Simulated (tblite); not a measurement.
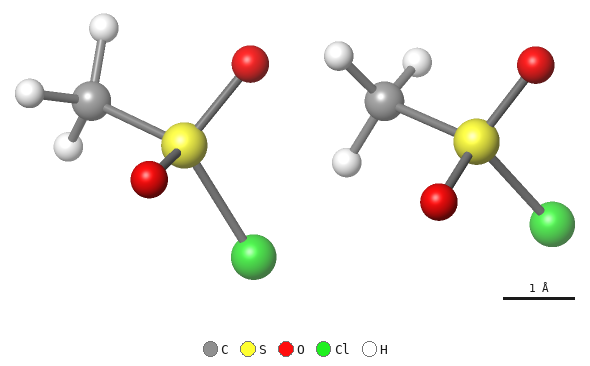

Two geometries of CH$_{3}$ClO$_{2}$S, drawn at one scale. One is the start of a relaxation, the other its converged end. A ball-and-stick model, seen from a free direction.

The calculation used GFN2-xTB geometry optimisation, gas phase in tblite 0.8.0. 

Which geometry has the lower energy?

Answer. The right one is the relaxed one. The energy falls by 81.2 kJ/mol in 53 geometry steps. The atom that moves furthest after the best rigid fit is an H atom (0.68 Å). Largest moves by element: H 0.68 Å, Cl 0.54 Å, O 0.37 Å, S 0.17 Å, C 0.03 Å. Near-neighbour distances that change, for instance: O–S 1.514 → 1.425 Å, C–S 1.743 → 1.798 Å, C–H 1.117 → 1.081 Å, Cl–S 2.053 → 2.046 Å. Bond angles that change, for instance: C–S–Cl 114.4° → 100.5°, O–S–O 106.1° → 119.3°, S–C–H 115.0° → 107.8°. Groups turn about C–S by about 45°. The run took 0.19 s on 1 thread of Arm Neoverse V2 (shared host).
